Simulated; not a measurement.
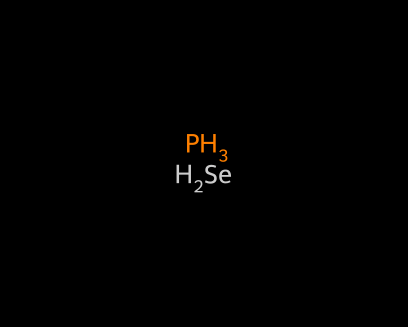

Structural formula above. Computed geometry: PBE-D4/def2-SVP optimisation. No frequency run is at hand to confirm it as a minimum.

Describe the 3D structure.

The species is H₅PSe. SMILES: `P.[SeH2]`. Judged by distances it falls into 2 fragments: H2Se, PH3. It has no ring. Coordination: 1 Se bent; 1 P trigonal pyramidal.

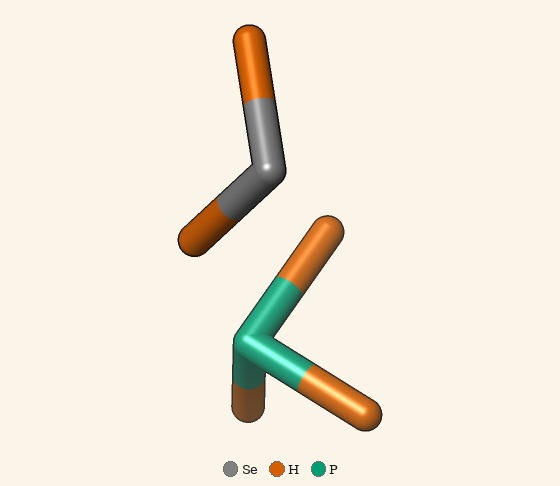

The run behind this (7 atoms in its input) took 18 s (wall time) on 2 threads (processor not recorded). The program was a development build.
